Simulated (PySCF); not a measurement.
# One shape, several levels: CH4Be (SMILES [H][Be][CH3])

Aim: a comparison of 6 runs (B2PLYP/STO-3G, wB97X-V/STO-3G, UMP2/STO-3G, CCSDTQ/STO-3G, NEVPT2(2,2)/STO-3G, UCCSD(T)/STO-3G) of CH4Be. Input form: a Python script.

The results are computed with PySCF 2.14.0.

1 further run of the same task is left out (set aside as unsound or not needed).

## 1. The molecule

CH4Be: 6 atoms, total charge 0, spin state singlet. SMILES: `[H][Be][CH3]`. The Be1–C2 distance was set to 2.071 Å, away from the relaxed value.

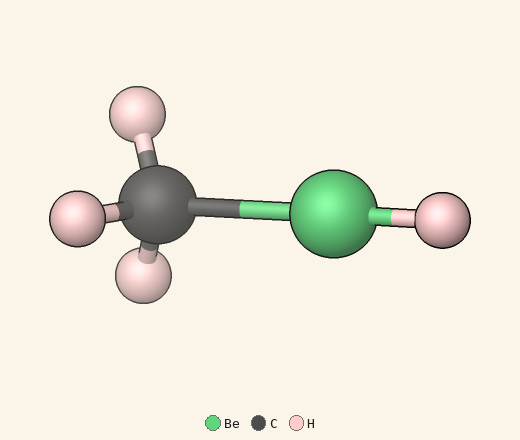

The structure, seen from a chosen angle (beryllium green, carbon dark grey, hydrogen pink).

## 2. A single-point energy at B2PLYP/STO-3G (run 1)

input.xyz reads:

```xyz
6

Be    -0.010086     0.007074    -1.506905
C      0.001650     0.000210     0.563950
H     -0.430450     0.891450     1.022720
H      0.998090    -0.072360     1.005040
H     -0.550560    -0.828180     1.012550
H     -0.012556     0.004084    -2.787675
```

run.py reads:

```python
from pyscf import gto, dft, mp

molecule = gto.Mole()
molecule.atom = 'input.xyz'
molecule.charge = 0
molecule.max_memory = 1860
molecule.basis = 'sto-3g'
molecule.verbose = 3
molecule.build()

myscf = dft.RKS(molecule)
myscf.xc = '0.53*HF + 0.47*B88, 0.73*LYP'
myscf.grids.level = 5
myscf.conv_tol = 1e-10
myscf.kernel()
if not myscf.converged:
    myscf = myscf.newton().run(myscf.mo_coeff, myscf.mo_occ)

pt = mp.MP2(myscf, frozen=1).run()
energy = myscf.e_tot + 0.27 * pt.e_corr
print('PT2 part  %.8f' % (0.27 * pt.e_corr))
print('Final energy', energy)
```

Launch:

```console
OMP_NUM_THREADS=1 python run.py
```

Log:

```text
converged SCF energy = -54.3906669847336
E(RMP2) = -54.4913701709687  E_corr = -0.10070318623519
E(SCS-RMP2) = -54.5041148590086  E_corr = -0.113447874274995
PT2 part  -0.02718986
Final energy -54.417856845017056
```

Wall time 2 s (1 thread of Arm Neoverse V1, shared host); peak memory 0.17 GiB.

## 3. The energy at wB97X-V/STO-3G (run 2)

input.py reads:

```python
from pyscf import gto, dft

molecule = gto.Mole()
molecule.atom = '''
Be    -0.019060     0.013368    -2.847638
C      0.003118     0.000397     1.065711
H     -0.813433     1.684596     1.932661
H      1.886117    -0.136741     1.899250
H     -1.040408    -1.565033     1.913442
H     -0.023727     0.007718    -5.267942
'''
molecule.unit = 'bohr'
molecule.charge = 0
molecule.max_memory = 1860
molecule.verbose = 3
molecule.basis = 'sto-3g'
molecule.build()

mf = dft.RKS(molecule, xc='wb97x-v')
mf.conv_tol = 1e-10
mf.grids.level = 5
mf.nlcgrids.level = 1
mf.kernel()
if not mf.converged:
    mf = mf.newton().run(mf.mo_coeff, mf.mo_occ)

energy = mf.e_tot
print(f'total energy: {energy:.8f} hartree')
```

Launch:

```console
OMP_NUM_THREADS=1 python input.py
```

Log:

```text
converged SCF energy = -54.5158329378185
total energy: -54.51583294 hartree
```

Wall time 14 s (1 thread of Arm Neoverse V1, shared host); peak memory 0.17 GiB.

Runs 3 to 5 aren't shown in full; the table further down has their settings and results.

## 4. The energy at UCCSD(T)/STO-3G (run 6)

job.py reads:

```python
from pyscf import gto, cc

mol = gto.Mole()
mol.atom = '''
Be    -0.019060     0.013368    -2.847638
C      0.003118     0.000397     1.065711
H     -0.813433     1.684596     1.932661
H      1.886117    -0.136741     1.899250
H     -1.040408    -1.565033     1.913442
H     -0.023727     0.007718    -5.267942
'''
mol.unit = 'bohr'
mol.basis = 'sto-3g'
mol.charge = 0
mol.max_memory = 1860
mol.verbose = 4
mol.build()

mf = mol.UHF()
mf.conv_tol = 1e-10
mf.kernel()
if not mf.converged:
    mf = mf.newton().run(mf.mo_coeff, mf.mo_occ)
for _ in range(3):
    mo, _, stable, _ = mf.stability(return_status=True)
    if stable:
        break
    mf.kernel(mf.make_rdm1(mo, mf.mo_occ))

mycc = cc.CCSD(mf, frozen=1)
mycc.kernel()
e_t = mycc.ccsd_t()
e_tot = mycc.e_tot + e_t
print('E = %.10f Eh' % e_tot)
```

Launch:

```console
OMP_NUM_THREADS=1 python job.py
```

Log:

```text
PySCF version 2.14.0

[... 86 lines left out ...]
converged SCF energy = -54.1133901380298  <S^2> = 1.6581403e-11  2S+1 = 1
[... 14 lines left out ...]
Init t2, MP2 energy = -0.0792799322382914
[... 12 lines left out ...]
UCCSD converged
[... 2 lines left out ...]
E = -54.2227675481 Eh
```

It took 1 s on 1 thread of Arm Neoverse V1, shared host; peak memory 0.12 GiB.

## 5. The series

```csv
run,level,frozen core orbitals,nlc grid,energy (Eh),dipole moment (D) of the reference,HOMO energy (eV),LUMO energy (eV),wall time
1,B2PLYP/STO-3G,1,–,-54.417857,0.11,-7.53,3.26,2 s
2,wB97X-V/STO-3G,–,1,-54.515833,0.13,-8.87,4.19,14 s
3,UMP2/STO-3G,1,–,-54.192670,0.01,-9.38,5.95,0.87 s
4,CCSDTQ/STO-3G,1,–,-54.223265,0.01,-9.38,5.95,32 s
5,"NEVPT2(2,2)/STO-3G",–,–,-54.198187,0.01,-9.38,5.95,0.97 s
6,UCCSD(T)/STO-3G,1,–,-54.222768,0.01,-9.38,5.95,1 s
```

## 6. What came out

| quantity | value |
| --- | --- |
| run 6: total energy | -54.22277 Eh |
| run 6: dipole moment (Hartree–Fock density) | 0.01 D |
| run 6: HOMO energy (Hartree–Fock orbitals) | -9.38 eV |
| run 6: LUMO energy (Hartree–Fock orbitals) | 5.95 eV |
| run 6: HOMO–LUMO gap (Hartree–Fock orbitals) | 15.33 eV |
| run 6: correlation energy (1 core orbital frozen) | -109.4 mEh |
| run 6: (T) correction | -0.75 mEh |
| run 6: T1 diagnostic | 0.006 |

What this shows: Totals of different functionals can't be ranked against each other. In runs 1, 2, 3, 4, 5, 6 the basis is minimal, so the values are rough. All runs together took 51 s, the longest 32 s.
